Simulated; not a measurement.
## Random alloy of the diamond Si-Ge line, x = 0.25 (64 atoms): a reference run and its variants

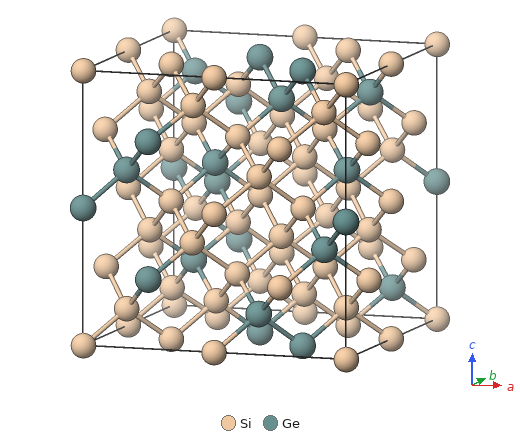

The cell (silicon light orange, germanium teal). Bonds to atoms that aren't drawn are left out. Some periodic images of atoms are drawn too.

The cell holds 64 atoms: 48 Si and 16 Ge. Cell: a = 11.084 Å, b = 11.084 Å, c = 11.084 Å, α = 90.0°, β = 90.0°, γ = 90.0°. It derives from Si (diamond Si-Ge) and Ge, repeated 2×2×2. Diamond Si-Ge: 64 atoms, 16 of 64 Si sites given to Ge at random, cell and internal coordinates interpolated linearly between the end members (Vegard's rule); not relaxed, displaced by a Gaussian of 0.02 Å. Lattice constants are starting values near those of PBE.

Geometry: as built.

Reference run: Kohn-Sham DFT, PBE, PAW (set soft_2), plane waves, cutoff 750 eV, Γ point, fixed occupations.

| Property | Result |
| --- | --- |
| r.m.s. force component | 0.3636 eV/Å |
| gap (highest filled to lowest empty level) | 0.6453 eV |
| SCF cycles | 8 |
| time | 18 s on 4 threads of Arm Neoverse V2, shared host |

**Question.** The same geometry is run again with each of these changes. How far do the results move, and how long does each run take?
- support functions medium
- support functions low
- support functions high
- support functions medium, radius 4.02 Å
- support functions medium, radius 4.35 Å
- support functions medium, radius 4.64 Å
- support functions medium, radius 4.97 Å
- support functions medium, radius 5.59 Å
- support functions medium, radius 6.21 Å

Differences are against the run with plane waves at 750 eV (Kohn-Sham DFT, PBE, PAW (set soft_2), plane waves), whose r.m.s. force component is 0.364 eV/Å. Energies are set beside the reference only for runs with its functional, potentials and electron count. Times are for 4 threads of Arm Neoverse V2, shared host.

```
                                    run  Δ force, r.m.s. (meV/Å)  share of r.m.s. force (%)  Δ energy (meV/atom)  Δ gap (eV)  cycles     time  host memory (GiB)
                              reference                        -                          -                    -           -       8     18 s                2.8
               support functions medium                    0.101                     0.0277              -0.0605           0      13     89 s                2.9
                  support functions low                     0.12                     0.0329              -0.0604           0      10     74 s                2.9
                 support functions high                    0.017                     0.0046              -0.0643           0      15  3.3 min                4.6
support functions medium, radius 4.02 Å                    0.125                     0.0343              -0.0605     -1.0e-4      13     84 s                2.7
support functions medium, radius 4.35 Å                    0.069                     0.0191              -0.0605           0      13  1.8 min                3.1
support functions medium, radius 4.64 Å                    0.046                     0.0126              -0.0605           0      13  2.2 min                3.5
support functions medium, radius 4.97 Å                    0.039                     0.0108              -0.0605           0      13  2.7 min                4.0
support functions medium, radius 5.59 Å                    0.038                     0.0105              -0.0605           0      12  4.1 min                5.1
support functions medium, radius 6.21 Å                    0.037                     0.0103              -0.0605           0      11  6.1 min                6.3
```

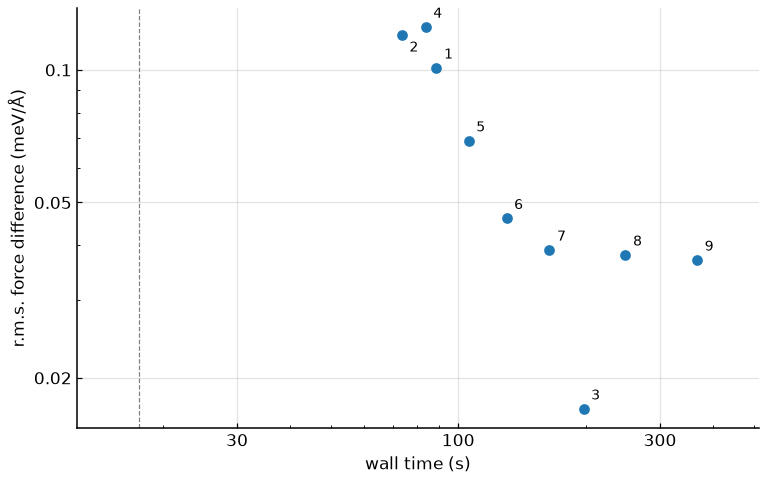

Force difference from the reference against wall time; the dashed line marks the reference's time. Points: 1 support functions medium; 2 support functions low; 3 support functions high; 4 support functions medium, radius 4.02 Å; 5 support functions medium, radius 4.35 Å; 6 support functions medium, radius 4.64 Å; 7 support functions medium, radius 4.97 Å; 8 support functions medium, radius 5.59 Å; 9 support functions medium, radius 6.21 Å.

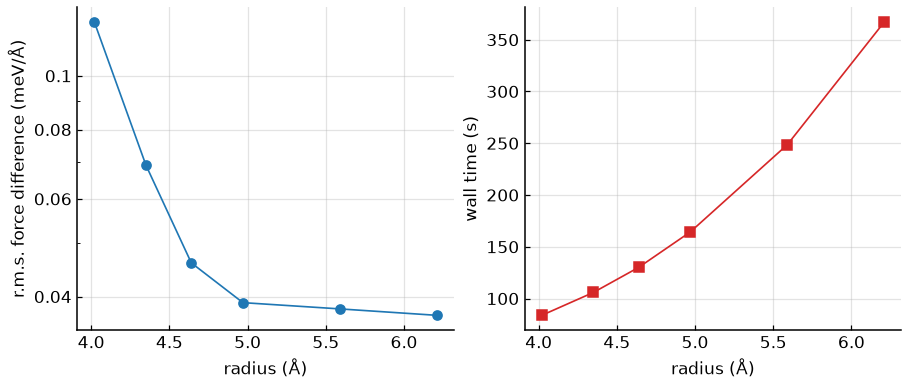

Force difference and time against the radius.

Among numerical settings the force difference runs from 0.017 meV/Å (support functions high) to 0.12 meV/Å (support functions medium, radius 4.02 Å). At 64 atoms the fastest of the runs at a preset level, support functions low, takes 4.2 times the time of plane waves, in 10 SCF cycles against 8. Differences between support functions and plane waves include what basis error the plane-wave run still has. As the radius goes from 4.02 to 6.21 Å, the force difference goes from 0.12 to 0.037 meV/Å, and the time from 84 s to 6.1 min. 

[Logs are printed without paths, hosts, clocks, repeated set-up lines and the standing remarks that a program may print on its own settings, such as how far it seeks lower states.]

[Hosts, paths, dates, database ids (printed as entryN), source tags and the programs' standing remarks are cut or masked in the printed files.]
